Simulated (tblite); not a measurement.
**Run report: C$_{6}$H$_{12}$N (charge +1), nudged elastic band**

- system: C$_{6}$H$_{12}$N, charge +1, SMILES C[N+]#CCC(C)C
- method: GFN2-xTB climbing-image nudged elastic band, gas phase (tblite 0.8.0)

It belongs to a series of runs on one base structure; here: constitutional isomer.

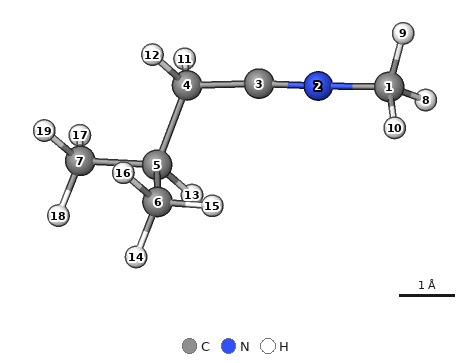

*The input geometry (ball-and-stick view, seen at a tilt; atoms are numbered from 1 in the order of the input).*

## The input
```
{"job": {"kind": "neb", "xc": "GFN2-xTB", "basis": "xTB", "atoms": [2, 3, 4, 5], "turn": 120}, "charge": 1, "multiplicity": 1}
C      3.476621    -0.631614    -0.247696
N      2.240055    -0.082403     0.012208
C      1.218444     0.393700     0.250476
C     -0.058082     0.923949     0.477983
C     -1.142796     0.266161    -0.433229
C     -1.232414    -1.229718    -0.160906
C     -2.471571     0.957193    -0.156521
H      3.890712    -0.181731    -1.152339
H      4.144622    -0.440919     0.594899
H      3.373118    -1.709271    -0.390218
H     -0.030074     2.003663     0.295249
H     -0.330414     0.762860     1.527036
H     -0.860729     0.431497    -1.476981
H     -1.996289    -1.670403    -0.795368
H     -0.291365    -1.733638    -0.371168
H     -1.507076    -1.420856     0.873811
H     -2.416786     2.022148    -0.366984
H     -3.241932     0.529459    -0.791829
H     -2.773849     0.819174     0.878867
```

The first line tells a small driver script what to run in tblite; the rest is the geometry in Å.

Run as:
```bash
OMP_NUM_THREADS=1 python <driver script> task.json out
```

## Log
```
image   E - E0 / eV
  0       0.0000
  1       0.0031
  2       0.0255
  3       0.0530
  4       0.0666
  5       0.0563
  6       0.0297
  7       0.0054
  8      -0.0004
```

## Results in brief

```tsv
quantity	value
outcome	converged
forward barrier	0.067 eV
hardware	1 CPU thread, shared host
wall time	9.1 s
peak memory	0.18 GiB
```

Hardware used: one thread of AMD EPYC. The machine was shared with other jobs.
